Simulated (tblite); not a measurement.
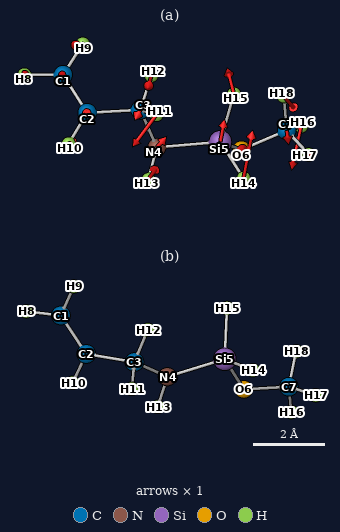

The structure of C4H11NOSi before (top) and after (bottom) a relaxation, at one scale. The red arrows give the displacements, at their true length.

The picture is a ball-and-stick view, seen at a tilt.

Level of theory: tblite, GFN2-xTB geometry optimisation, gas phase. 

Question: Describe what moved and what it gained.

Answer: H14 moves most after the best rigid fit: 1.50 Å. Largest moves by element: H 1.50 Å, Si 0.69 Å, N 0.46 Å, C 0.46 Å, O 0.45 Å. Some distances before and after: Si5–O6 1.735 → 1.624 Å, N4–Si5 1.808 → 1.703 Å, C7–H17 1.120 → 1.093 Å, C1–C2 1.344 → 1.319 Å. Among the angles between lasting bonds that change: Si5–O6–C7 104.8° → 125.6°, C3–N4–Si5 105.4° → 123.6°, Si5–N4–H13 108.2° → 119.5°. The energy falls by 111.6 kJ/mol in 182 geometry steps.

Run time: the GFN2-xTB geometry optimisation behind this (18 atoms in its input) took 2 s (wall time) on one thread of Arm Neoverse N1, with a peak memory of 0.18 GiB. The host was shared with other jobs.
